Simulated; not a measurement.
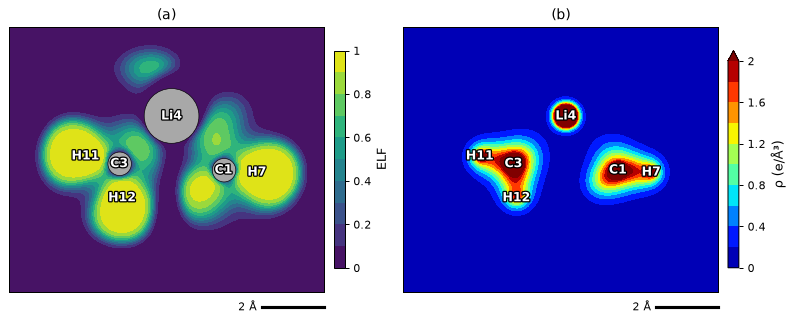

Figure. C$_{3}$H$_{7}$LiSn. (a) electron localisation function; (b) electron density on the plane of atoms Li4, C3 and H11. Grey discs cover the atomic cores in the ELF map.

Geometry: PBE-D3(BJ)/def2-SVP; core potentials replace the inner electrons of Sn.

Level of theory: isolated molecule in a Gaussian basis; Kohn-Sham density functional theory, functional PBE0.

Input

```
crystal:
  periodic: [false, false, false]
  atoms:
    - {symbol: C, position_ang: [-2.831178, 0.326869, -1.075295]}
    - {symbol: C, position_ang: [-1.882273, 1.283513, -1.237649]}
    - {symbol: C, position_ang: [-0.123338, -0.665866, 0.660046]}
    - {symbol: Li, position_ang: [-1.606202, 1.031917, 0.906667]}
    - {symbol: Sn, position_ang: [0.363436, 1.143306, -0.731269]}
    - {symbol: H, position_ang: [-2.593478, -0.665410, -0.639303]}
    - {symbol: H, position_ang: [-3.879987, 0.446044, -1.411069]}
    - {symbol: H, position_ang: [-2.214666, 2.220006, -1.730798]}
    - {symbol: H, position_ang: [-0.162082, 2.214080, 0.731221]}
    - {symbol: H, position_ang: [-0.993911, -0.745290, 1.368272]}
    - {symbol: H, position_ang: [0.774989, -0.813450, 1.293003]}
    - {symbol: H, position_ang: [-0.221380, -1.556101, 0.005302]}
basis:
  gaussian:
    orbitals: def2-TZVPD
hamiltonian:
  xc: pbe0
output: {forces: true, orbitals: {seedname: orbitals}}
```

Run with:

```sh
dft run input.yaml --threads 2 --pin off --max-ram 4350MiB --events-out events.jsonl --progress --plain --runs-dir runs
```

What do the fields say about this system?

Answer.
- The plane passes through C, Li and H nuclei.
- C–H (1.11 Å): ρ is about 2 e/Å³ halfway; the ELF climbs to about 1 towards the hydrogen, as it does in any bond to H; a covalent bond by its length.
- C–Li (2.27 Å): ρ at the midpoint is about 0.27 e/Å³; the ELF peaks at about 0.80 in the valence shell of C, 0.8 Å from its nucleus, and is about 0.65 at the midpoint.
- C–Li (2.43 Å): the density is about 0.22 e/Å³ at the midpoint; the ELF peaks at about 0.70 in the valence shell of C, 0.8 Å from its nucleus, and is about 0.55 at the midpoint.

Run time: the run behind this (12 atoms in its input) took 11 s of wall time on 2 threads of Arm Neoverse V1. The host was shared with other jobs. The program was a development build.
